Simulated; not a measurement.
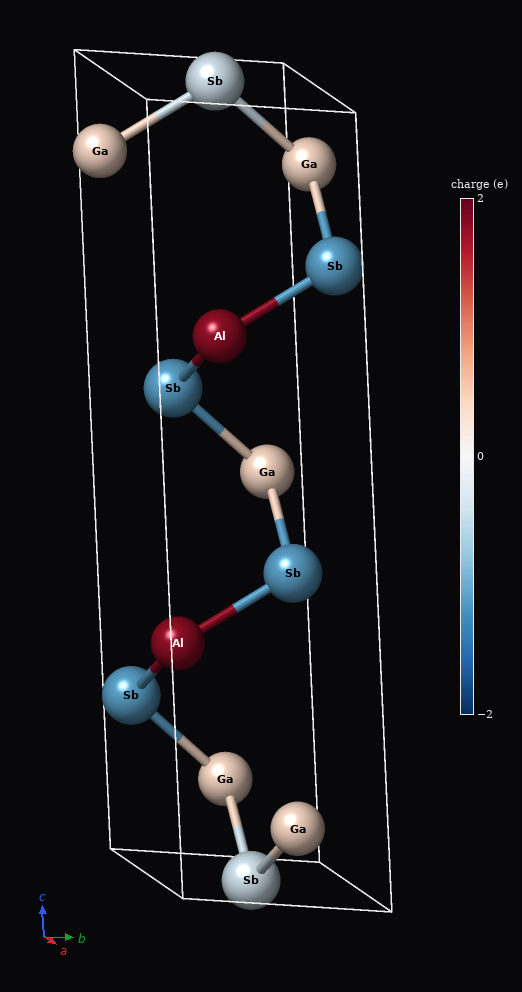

Structure drawing (ball-and-stick), viewed slightly off an axis. The cell (the run's own, in a reduced setting) is outlined; an atom on or near a face, edge or corner is repeated at each equivalent position. The atoms of this Al$_{2}$Ga$_{3}$Sb$_{5}$ cell are coloured by their Bader charge.

Electronic-structure method: DFT r2SCAN, scalar-relativistic, plane waves, PAW. Parameters: a kinetic-energy cutoff of 500 eV, k-points about 0.17 Å⁻¹ apart, Gaussian smearing of 0.01 eV, no spin polarisation.

Q: Summarise the charge transfer.

A: Most positive: Al; most negative: Sb. Charges: about Al +1.8 e; Ga +0.4 e; Sb -1.1 to -0.4 e.

Starting structure: a structure type filled with these elements by a generator (whether the compound takes this form wasn't checked). Earlier steps of the study, as a rule a relaxation of our own, may have changed the cell and positions, so they can lie some per cent off the listed ones. It was the input of a calculation with the program.

The r2SCAN single point behind this (10 atoms in its input) took 8.5 min (wall time) on 4 threads of Intel Xeon Platinum 8488C (Sapphire Rapids), with a peak memory of 6.5 GiB. The host was shared, so the time is rough. The program was a development build.
